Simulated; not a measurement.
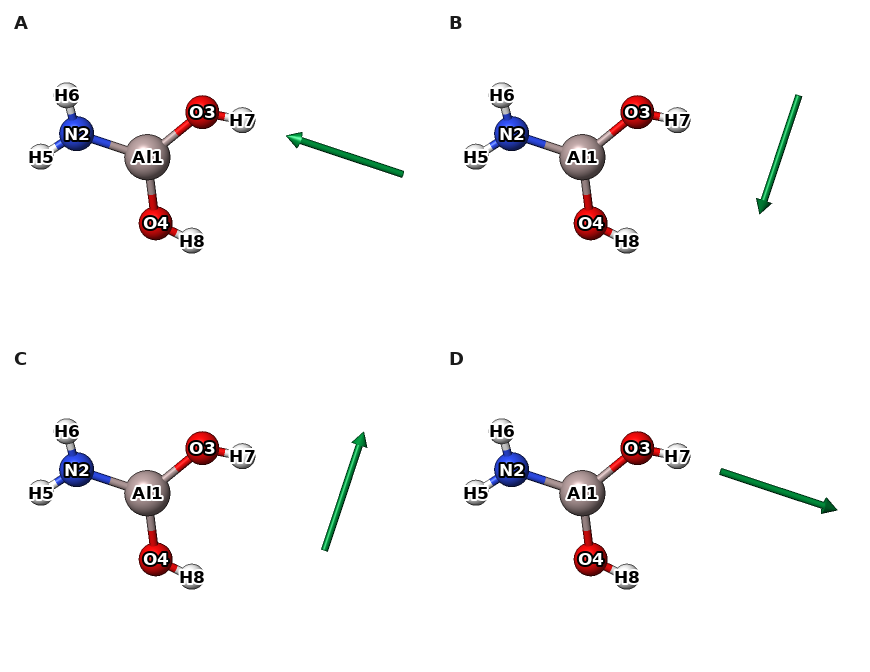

The same molecule four times, each with an arrow. The geometry was computed by an optimisation with PBE0-D4/def2-TZVP. Method: RKS PBE0-D4/def2-TZVP.

> Which arrow points along the dipole moment, from the negative to the positive end?

D. The dipole moment is 1.25 D; it points from the side of H5, H6 to the side of H7, H8 (the outermost atoms at the two ends).

Time and hardware: the PBE0-D4/def2-TZVP relaxation behind this (8 atoms in its input) took 16 s of wall time on 4 threads of Intel Xeon at 2.5 GHz. The host was shared, so the time is rough. The program was a development build.
